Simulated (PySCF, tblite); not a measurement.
**C4H12IN, a complex of two parts: infrared bands, NMR shifts and interaction energy**

Wanted: the infrared bands, NMR shifts and interaction energy for `CI` with `CN(C)C`.

Computed with tblite 0.8.0 and PySCF 2.14.0; each step states its level. No surroundings beyond the atoms listed, unless a continuum is named. Atoms count from 0, parts from 1.

### Step 1. Starting point

18 atoms, charge 0, multiplicity 1; geometry: rigid parts in contact. Parts: 1 = atoms 0–4, `CI`, charge 0; 2 = atoms 5–17, `CN(C)C`, charge 0.

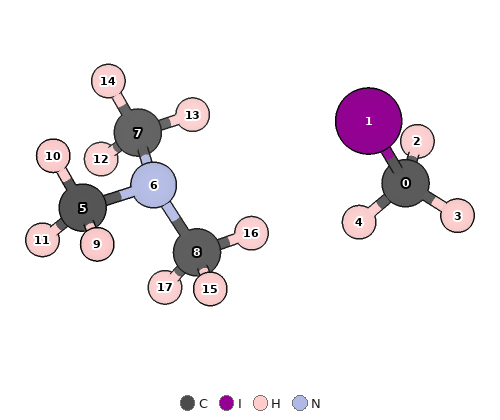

The starting geometry (carbon dark grey, iodine purple, hydrogen pink, nitrogen light blue), atoms numbered.

### Step 2. Docking the parts with GFN2-xTB

Job settings and geometry (Å):

```
{"job": {"kind": "dock", "xc": "GFN2-xTB", "basis": "xTB"}, "charge": 0, "multiplicity": 1, "parts": [{"atoms": "0-4", "charge": 0, "multiplicity": 1}, {"atoms": "5-17", "charge": 0, "multiplicity": 1}]}
C     -0.225523     0.000948     0.005024
I      1.916906    -0.008129    -0.042649
H     -0.541430    -0.091493     1.036293
H     -0.569409     0.936127    -0.418118
H     -0.580545    -0.837452    -0.580550
C      1.708716    -4.958681    -1.762342
N      1.015653    -4.056272    -0.868248
C      0.677500    -4.707617     0.378923
C     -0.157042    -3.489990    -1.499332
H      1.996713    -4.417969    -2.662792
H      2.610625    -5.323897    -1.273332
H      1.093108    -5.824684    -2.055583
H     -0.006313    -5.561328     0.241885
H      0.202552    -3.985493     1.041466
H      1.589435    -5.066514     0.853969
H      0.143024    -2.967346    -2.406523
H     -0.616894    -2.772651    -0.820778
H     -0.907548    -4.252422    -1.765201
```

Method: GFN2-xTB search for minima from random contacts, gas phase.

Command:

```console
$ OMP_NUM_THREADS=1 python cluster_run.py task.json out
```

One launch serves the whole session: the jobs run in the order shown.

What it wrote:

```text
step      E/eV     max force
  0    -582.28345    0.142
  1    -582.28406    0.137
  2    -582.28588    0.116
  3    -582.28661    0.111
  4    -582.28748    0.114
  5    -582.28847    0.121
  6    -582.29008    0.115
  7    -582.29202    0.147
  8    -582.29425    0.121
  9    -582.29671    0.154
 10    -582.29934    0.176
 11    -582.30184    0.151
 12    -582.30410    0.121
 13    -582.30600    0.092
 14    -582.30724    0.072
 15    -582.30779    0.056
 16    -582.30806    0.038
 17    -582.30821    0.022
 18    -582.30832    0.024
 19    -582.30844    0.030
 20    -582.30861    0.040
 21    -582.30886    0.047
 22    -582.30919    0.058
 23    -582.30959    0.052
 24    -582.30998    0.050
 25    -582.31035    0.052
 26    -582.31077    0.053
 27    -582.31129    0.073
 28    -582.31182    0.070
 29    -582.31226    0.043
 30    -582.31263    0.043
 31    -582.31305    0.052
 32    -582.31363    0.078
 33    -582.31442    0.081
 34    -582.31535    0.069
 35    -582.31640    0.078
 36    -582.31772    0.110
 37    -582.31934    0.132
 38    -582.32090    0.107
 39    -582.32196    0.069
 40    -582.32237    0.087
 41    -582.32254    0.091
 42    -582.32292    0.045
 43    -582.32311    0.035
 44    -582.32339    0.042
 45    -582.32367    0.059
 46    -582.32411    0.066
 47    -582.32463    0.052
 48    -582.32524    0.052
 49    -582.32586    0.055
 50    -582.32634    0.130
 51    -582.32174    0.296
 52    -582.32742    0.060
 53    -582.32792    0.059
 54    -582.32996    0.083
 55    -582.33103    0.061
 56    -582.33247    0.103
 57    -582.33308    0.153
 58    -582.33476    0.116
 59    -582.33581    0.099
 60    -582.33758    0.090
 61    -582.33791    0.150
 62    -582.33911    0.047
 63    -582.33966    0.046
 64    -582.34063    0.041
 65    -582.34092    0.046
 66    -582.34142    0.047
 67    -582.34177    0.050
 68    -582.34212    0.044
 69    -582.34246    0.035
 70    -582.34288    0.040
 71    -582.34331    0.041
 72    -582.34367    0.045
 73    -582.34392    0.043
 74    -582.34416    0.034
 75    -582.34445    0.039
 76    -582.34482    0.043
 77    -582.34531    0.062
 78    -582.34599    0.073
 79    -582.34704    0.074
 80    -582.34883    0.107
 81    -582.35187    0.143
 82    -582.35665    0.201
 83    -582.36350    0.230
 84    -582.36209    0.443
 85    -582.37331    0.260
 86    -582.37701    0.139
 87    -582.37911    0.151
 88    -582.38331    0.131
 89    -582.38688    0.098
 90    -582.38827    0.086
 91    -582.38969    0.083
 92    -582.39094    0.117
 93    -582.39235    0.101
 94    -582.39416    0.111
 95    -582.39567    0.124
 96    -582.39771    0.115
 97    -582.39982    0.128
 98    -582.40137    0.089
 99    -582.40220    0.064
100    -582.40294    0.081
101    -582.40391    0.100
102    -582.40568    0.134
103    -582.40736    0.116
104    -582.40898    0.116
105    -582.41081    0.139
106    -582.41300    0.143
107    -582.41574    0.157
108    -582.41826    0.159
109    -582.42012    0.118
110    -582.42148    0.110
111    -582.42263    0.087
112    -582.42342    0.069
113    -582.42388    0.057
114    -582.42416    0.031
115    -582.42434    0.023
116    -582.42447    0.020
117    -582.42456    0.020
118    -582.42467    0.022
119    -582.42480    0.020
120    -582.42494    0.027
121    -582.42505    0.023
122    -582.42515    0.021
123    -582.42526    0.020
124    -582.42537    0.023
125    -582.42549    0.028
126    -582.42565    0.034
127    -582.42585    0.029
128    -582.42611    0.032
129    -582.42638    0.035
130    -582.42668    0.044
131    -582.42709    0.057
132    -582.42770    0.065
133    -582.42854    0.069
134    -582.42950    0.063
135    -582.43038    0.061
136    -582.43118    0.066
137    -582.43193    0.061
138    -582.43246    0.051
139    -582.43254    0.085
140    -582.43308    0.056
141    -582.43323    0.044
142    -582.43359    0.034
143    -582.43388    0.028
144    -582.43411    0.035
145    -582.43424    0.031
146    -582.43433    0.021
147    -582.43439    0.018
148    -582.43449    0.019
149    -582.43456    0.022
150    -582.43468    0.028
151    -582.43485    0.034
152    -582.43514    0.034
153    -582.43552    0.042
154    -582.43597    0.053
155    -582.43654    0.064
156    -582.43731    0.073
157    -582.43811    0.093
158    -582.43610    0.177
159    -582.43937    0.063
160    -582.43985    0.047
161    -582.44108    0.049
162    -582.44164    0.059
163    -582.44266    0.078
164    -582.44324    0.104
165    -582.44402    0.079
166    -582.44506    0.072
167    -582.44469    0.175
168    -582.44687    0.072
169    -582.44804    0.074
170    -582.45028    0.111
171    -582.45214    0.183
172    -582.45329    0.082
173    -582.45498    0.147
174    -582.45620    0.109
175    -582.45772    0.095
176    -582.45935    0.109
177    -582.46035    0.116
178    -582.46147    0.099
179    -582.46251    0.071
180    -582.46336    0.061
181    -582.46403    0.061
182    -582.46473    0.066
183    -582.46538    0.045
184    -582.46590    0.041
185    -582.46633    0.044
186    -582.46669    0.037
187    -582.46693    0.056
188    -582.46717    0.044
189    -582.46740    0.030
190    -582.46765    0.030
191    -582.46789    0.035
192    -582.46816    0.035
193    -582.46839    0.031
194    -582.46862    0.040
195    -582.46888    0.043
196    -582.46916    0.050
197    -582.46945    0.052
198    -582.46978    0.056
199    -582.47031    0.056
200    -582.47108    0.066
201    -582.47108    0.066
202    -582.47658    0.107
203    -582.47881    0.097
204    -582.47994    0.120
205    -582.48013    0.084
206    -582.48100    0.114
207    -582.48089    0.151
208    -582.48097    0.102
209    -582.48224    0.070
210    -582.48239    0.105
211    -582.48276    0.049
212    -582.48310    0.024
213    -582.48341    0.043
214    -582.48374    0.052
215    -582.48404    0.036
216    -582.48389    0.059
217    -582.48423    0.021
218    -582.48416    0.038
219    -582.48415    0.035
220    -582.48407    0.048
221    -582.48427    0.014

distinct minima (kcal/mol above the lowest): 0.00 1.11
binding energy -4.918 kcal/mol
```

It took 8.7 s on 1 thread of AMD EPYC, shared host.

Along the way:

```csv
step,energy from step 0 (eV),largest force (eV/Å)
0,0.0000,0.1424
9,-0.0133,0.1538
18,-0.0249,0.0244
27,-0.0278,0.0723
36,-0.0343,0.1095
45,-0.0402,0.0590
54,-0.0465,0.0838
63,-0.0562,0.0469
72,-0.0602,0.0455
81,-0.0684,0.1439
90,-0.1048,0.0861
99,-0.1187,0.0639
108,-0.1348,0.1586
117,-0.1411,0.0196
126,-0.1422,0.0332
135,-0.1469,0.0615
144,-0.1507,0.0354
153,-0.1521,0.0421
162,-0.1582,0.0596
171,-0.1687,0.1831
180,-0.1799,0.0617
189,-0.1839,0.0306
198,-0.1863,0.0560
207,-0.1974,0.1504
216,-0.2004,0.0583
221,-0.2008,0.0142
```

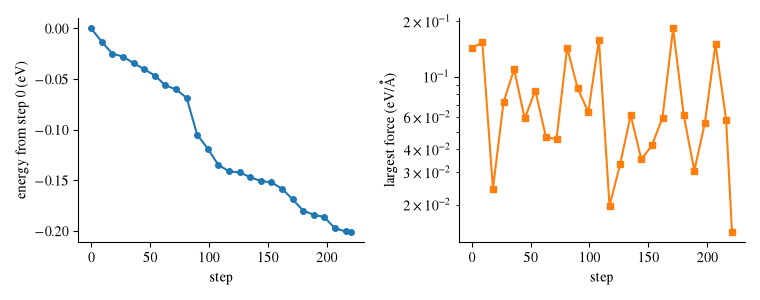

Energy and largest force along the relaxation.

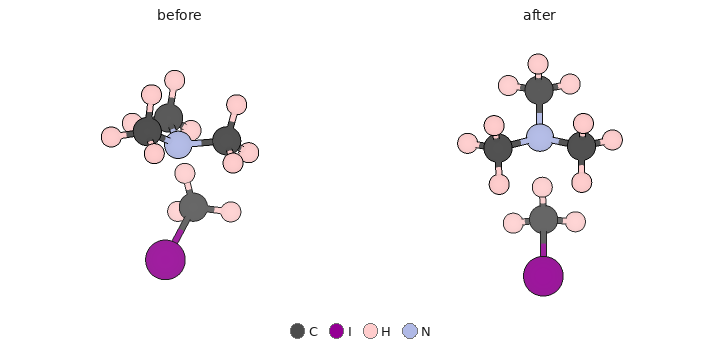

The geometry before (left) and after (right).

Distances of close pairs at the start and the end, largest changes first:

```csv
bond,before (Å),after (Å),change (Å)
C0–H4,1.083,1.087,+0.004
N6–C7,1.447,1.451,+0.004
C5–N6,1.447,1.451,+0.003
N6–C8,1.447,1.450,+0.002
C5–H11,1.102,1.100,-0.002
C8–H17,1.102,1.101,-0.002
C7–H12,1.102,1.101,-0.002
C7–H13,1.089,1.090,+0.001
```

Contacts between the parts in the structure taken on (a selection, picked against the atoms' radii; other short pairs can be missing):

```csv
atoms,distance (Å),kind (by distance and angle),angle (°)
H4···N6,2.15,weak hydrogen bond,163
```

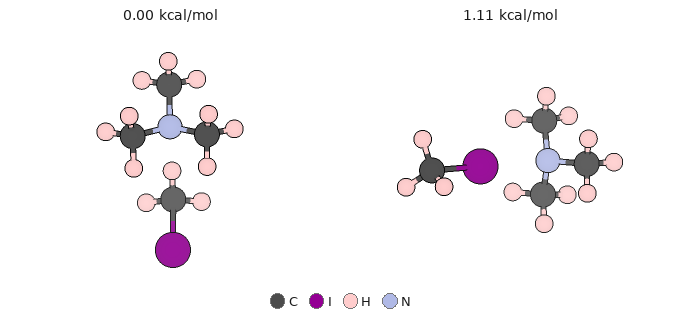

The minima found from 4 starts, with xTB energies counted from the lowest.

### Step 3. Infrared spectrum: GFN2-xTB

Job settings and geometry (Å):

```
{"job": {"kind": "ir", "xc": "GFN2-xTB", "basis": "xTB"}, "charge": 0, "multiplicity": 1, "parts": [{"atoms": "0-4", "charge": 0, "multiplicity": 1}, {"atoms": "5-17", "charge": 0, "multiplicity": 1}]}
C      0.677216    -0.636978     0.006385
I      2.684592    -0.818463     0.735821
H      0.051807    -0.316030     0.829986
H      0.676525     0.102959    -0.783922
H      0.376726    -1.613635    -0.363087
C      1.449856    -3.885842    -1.825117
N      0.354084    -3.692484    -0.894498
C      0.584772    -4.420076     0.339550
C     -0.912129    -4.065401    -1.493597
H      1.274241    -3.282351    -2.714863
H      2.377775    -3.559016    -1.358214
H      1.562629    -4.936424    -2.131263
H      0.636666    -5.508270     0.183479
H     -0.224783    -4.207083     1.037211
H      1.522947    -4.088059     0.781590
H     -1.075000    -3.467472    -2.389392
H     -1.716029    -3.861069    -0.787699
H     -0.951870    -5.129509    -1.771702
```

Method: GFN2-xTB harmonic vibrations, gas phase.

What it wrote:

```text
mode    cm-1     km/mol
  1      25.0      3.77
  2      40.7      1.49
  3      52.4      1.57
  4      56.4      1.81
  5     129.9     14.80
  6     181.1      0.40
  7     219.1      0.05
  8     243.6      0.15
  9     247.2      0.13
 10     392.8     21.30
 11     420.1      0.52
 12     423.9      0.89
 13     576.9     28.63
 14     870.7     33.19
 15     949.3      4.20
 16     967.9      9.71
 17    1026.6      0.00
 18    1056.8      7.52
 19    1058.3      9.17
 20    1080.2      6.84
 21    1081.9      7.26
 22    1198.9     15.63
 23    1271.4      3.80
 24    1272.0      4.91
 25    1311.2     46.26
 26    1414.8      0.15
 27    1415.3      2.33
 28    1431.5      0.84
 29    1442.5      3.23
 30    1445.4      6.95
 31    1485.4      1.40
 32    1486.1      4.71
 33    1488.1      0.38
 34    1497.9      5.07
 35    1498.1      1.61
 36    1504.1     13.29
 37    2858.6     23.23
 38    2861.8     31.70
 39    2873.7    229.03
 40    2999.0     57.89
 41    3007.4      4.71
 42    3012.2      8.73
 43    3016.0     21.83
 44    3016.9     79.30
 45    3019.5      4.13
 46    3023.3     81.02
 47    3065.7      9.72
 48    3074.1      8.95
```

It took 2.2 s on 1 thread of AMD EPYC, shared host; peak memory 0.18 GiB.

The strongest bands and the atoms that carry them:

```csv
cm⁻¹,km/mol,atoms
871,33.2,"C7 23 %, C5 23 %, C8 23 %, N6 11 %"
1311,46.3,"H4 35 %, H3 26 %, H2 26 %, C0 12 %"
2874,229.0,"H11 51 %, H12 24 %, H17 18 %"
2999,57.9,H4 89 %
3017,79.3,"H16 46 %, H9 28 %, H15 11 %"
3023,81.0,"H14 45 %, H10 42 %"
```

Strongest bands of the parts alone (cm⁻¹, km/mol): part 1: 575 (35), 1308 (40), 3061 (10); part 2: 2848 (245), 3018 (107), 3019 (110).

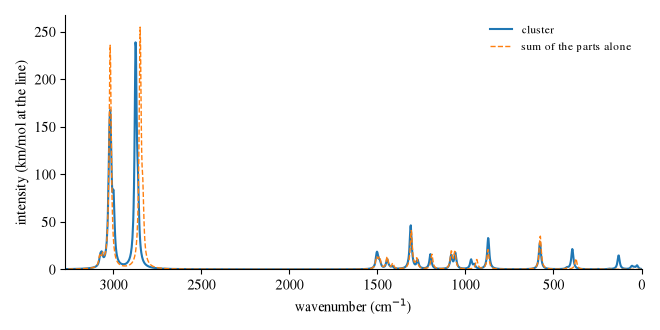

Infrared spectrum, unscaled, lines 14 cm⁻¹ wide, with the parts alone dashed.

On forming the cluster at 298.15 K and 1 atm (harmonic, kcal/mol): zero-point energy +0.83, all enthalpy terms beyond the electronic energy +1.35, −TΔS +8.40.

(Part 1 of 3 ends here.)
